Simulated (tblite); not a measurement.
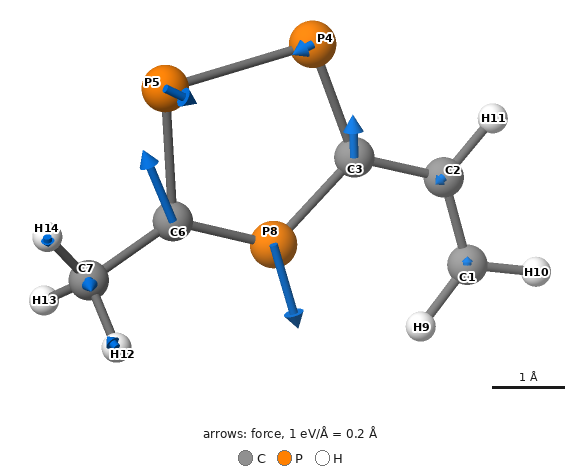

Starting geometry of C$_{5}$H$_{6}$P$_{3}$ (charge −1) with the computed forces as blue arrows. The picture is a ball-and-stick view, seen at a tilt.

The calculation used GFN2-xTB geometry optimisation, gas phase in tblite 0.8.0. 

Is this structure relaxed? If not, where do the atoms go?

It isn't relaxed: the largest force vector, on P8, is 6.53 eV/Å. The final displacements follow the starting forces only in part (cosine between the two patterns 0.40). P8 moves most after the best rigid fit: 0.39 Å. By element the largest moves are P 0.39 Å, H 0.26 Å, C 0.24 Å. Near-neighbour distances that change, for instance: P4–P5 2.306 → 2.084 Å, P5–C6 1.923 → 1.742 Å, C6–P8 1.621 → 1.739 Å, C3–P8 1.678 → 1.757 Å. Bond angles that change, for instance: C3–P8–C6 120.3° → 97.9°, C7–C6–P8 133.4° → 118.9°, P5–C6–P8 111.3° → 122.5°. The energy falls by 166.8 kJ/mol in 41 geometry steps.
